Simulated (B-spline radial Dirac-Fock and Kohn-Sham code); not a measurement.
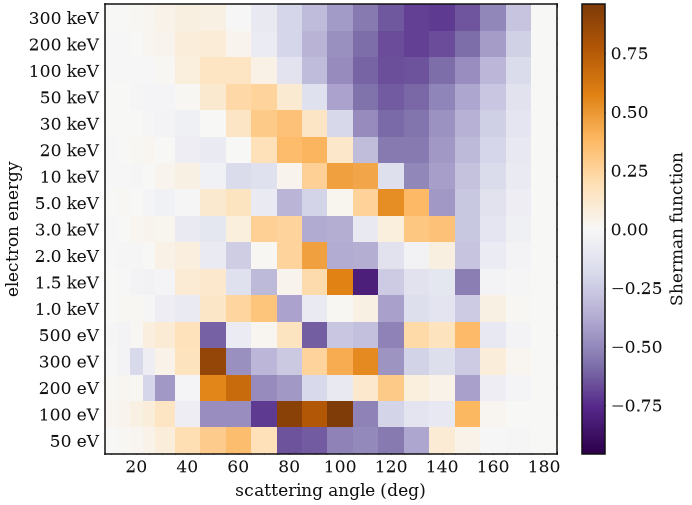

A map of the Sherman function for elastic electron scattering over angle and energy (one row an energy, not to scale). System: neutral hassium. Computed with a B-spline radial code: Dirac partial waves in the static Dirac–Fock field with Furness–McCarthy exchange, no polarisation or absorption.

**Where on the map is the spin polarisation largest?**

The largest polarisation on this grid is S = 0.96 at 100 eV and 100°. At the highest energy, 300 keV, the extreme is −0.71 near 140°. The model is rough under about 200 eV.
